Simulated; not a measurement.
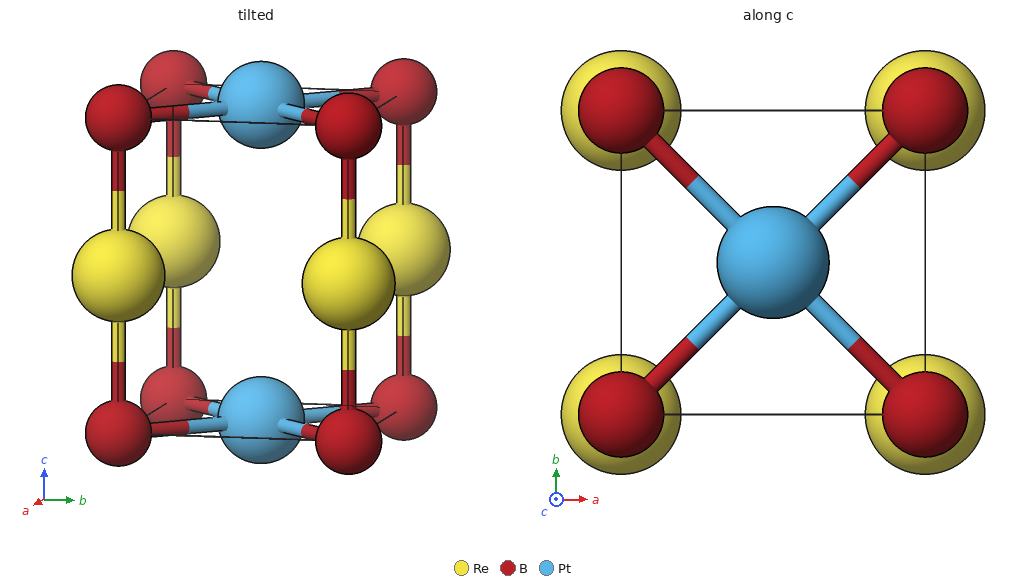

A ball-and-stick rendering, viewed slightly off an axis and along the c axis. The conventional unit cell is drawn as a box. Cell: a = 3.08 Å, b = 3.08 Å, c = 4.14 Å, α = 90.00°, β = 90.00°, γ = 90.00°.

It goes back to a random cell made by a generator, so it need not be a real form of the compound. Earlier steps of the study may have refined or changed the cell and positions. The program was used for an electronic-structure calculation on it.

Q: Explain the picture.

A: Its composition is ReBPt. It is primitive tetragonal, space group P4/mmm (No. 123). Atoms per cell: 3 (1 Re, 1 B, 1 Pt). Each Re is bonded to two B in a linear arrangement at about 2.1 Å. About every B there are four Pt and two Re in an octahedral arrangement (about 2.2 Å to Pt, 2.1 Å to Re). Pt sits among four B in a square planar arrangement at about 2.2 Å. Not all metal-metal contacts are counted. The bonds build a three-dimensional framework.

Computational set-up: unnamed code, DFT PBE, scalar-relativistic, plane waves, PAW, plane waves to 420 eV, k-mesh 16×16×12, Gaussian smearing of 0.1 eV, no spin polarisation.

Q: Is it conducting or gapped at this level?

A: A metal: bands cross the Fermi level.

Q: What does a Bader analysis give?

A: Re +0.35 e; B -0.05 e; Pt -0.30 e.

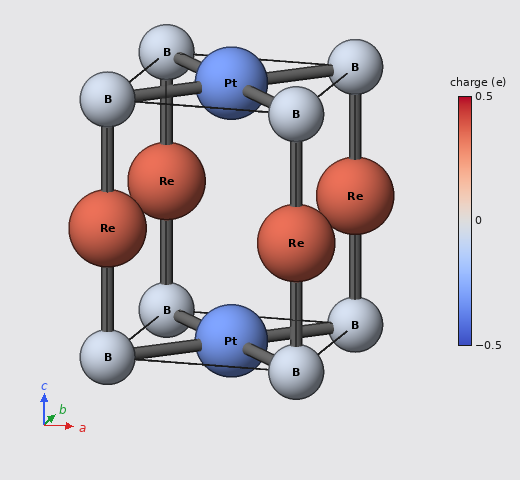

The atoms coloured by those charges. The run's cell of 3 atoms is drawn.

Q: Has the structure come to rest?

A: Yes. All forces vanish to within 0.01 eV/Å. The pressure is 0.0 GPa, close to zero.

Cost: the PBE single point behind this (3 atoms in its input) took 57 s on one thread of Arm Neoverse V1, with a peak memory of 0.58 GiB. The command was `dft run input.yaml --threads 1 --pin off --max-ram 2560MiB --backend cpu --events-out ev --progress --plain --runs-dir out`. The host was shared, and the program was a development build.
